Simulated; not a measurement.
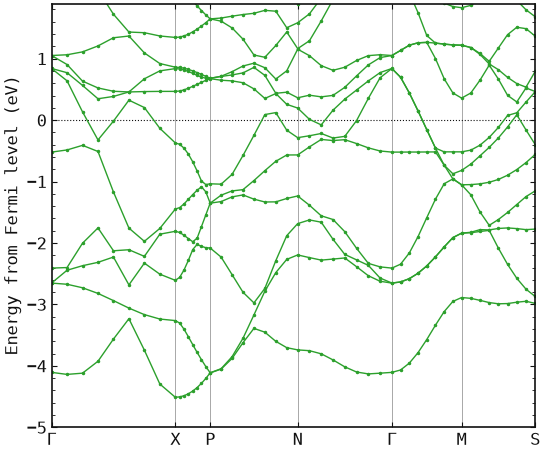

Band structure. Energies are counted from the Fermi level. The path runs straight from each named point to the next.

> What lattice type does the k path imply?

A body-centred tetragonal lattice: the path Γ–X–P–N–Γ–M–S runs through the special points of its Brillouin zone.

System: Sc2Pb2C, space group I4/mmm, 5 atoms in the cell, a structure borrowed from another compound.

```cif
data_structure
_symmetry_space_group_name_H-M 'I4/mmm'
_symmetry_Int_Tables_number 139
_cell_length_a 4.2392
_cell_length_b 4.2392
_cell_length_c 10.6360
_cell_angle_alpha 90.000
_cell_angle_beta 90.000
_cell_angle_gamma 90.000
_cell_volume 191.14
loop_
_atom_site_label
_atom_site_type_symbol
_atom_site_symmetry_multiplicity
_atom_site_Wyckoff_symbol
_atom_site_fract_x
_atom_site_fract_y
_atom_site_fract_z
_atom_site_occupancy
Pb1 Pb 4 e 0.50000 0.50000 0.87800 1
C1 C 2 a 0.00000 0.00000 0.00000 1
Sc1 Sc 4 d 0.50000 0.00000 0.75000 1
```

Method: DFT with PBEsol, PAW plane waves, no spin polarisation, 9×9×7 k mesh, Gaussian smearing of 0.059 eV.

> Metal, semiconductor or insulator?

A metal: 2 bands cross the Fermi level along this path.

> On which lines of the path do bands cross the Fermi level?

Bands cross the Fermi level on Γ–X, P–N, N–Γ, Γ–M and M–S, and not on X–P.

> Which levels at X lie nearest to the Fermi level?

At X the nearest levels lie 0.37 eV below and 0.47 eV above the Fermi level.

The structure was built from a prototype or by substitution, so it need not be a known phase. The atoms aren't at rest in this cell (largest force 4.1 eV/Å), so the relaxed material can differ. The cell is at 36 GPa in this functional. Spin-orbit coupling is left out, which matters for Pb.

Time and hardware: the run behind this (5 atoms in its input) took 54 s (wall time) on one thread (processor not recorded). The program was a development build.
